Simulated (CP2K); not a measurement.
# 2-formylimidazole: bond lengths and angles

2-formylimidazole (C₄H₄N₂O), its geometry optimised with PBE in CP2K. Hydrogen atoms carry no label.

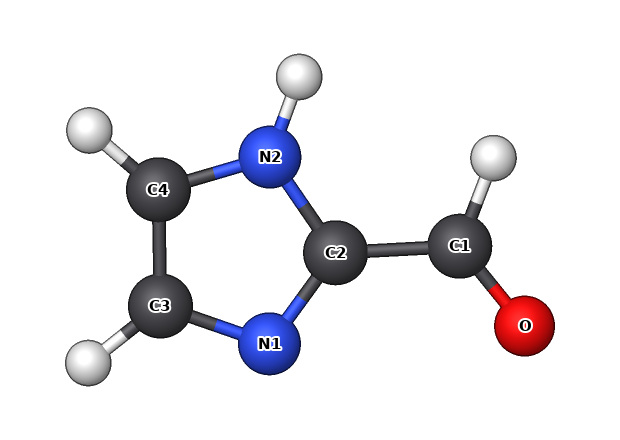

All atoms other than hydrogen lie in one plane, to within 0.01 Å. Among the bonds without hydrogen the shortest is an O–C bond with 1.226 Å, the longest a C–C bond with 1.464 Å.

| bond | length (Å) |
| --- | --- |
| O–C1 | 1.226 |
| C1–C2 | 1.464 |
| C2–N1 | 1.334 |
| C2–N2 | 1.387 |
| N1–C3 | 1.364 |
| C3–C4 | 1.391 |
| C4–N2 | 1.366 |

| angle | degrees |
| --- | --- |
| O–C1–C2 | 125.8 |
| C1–C2–N1 | 128.3 |
| C1–C2–N2 | 121.3 |
| N1–C2–N2 | 110.4 |
| C2–N1–C3 | 105.9 |
| N1–C3–C4 | 110.8 |
| C3–C4–N2 | 105.2 |
| C2–N2–C4 | 107.7 |

The run (CP2K, relaxation, PBE, C4H4N2O, 11 atoms, basis TZV2P-MOLOPT) took 4.4 min on 2 threads of Arm Neoverse V2, shared host.
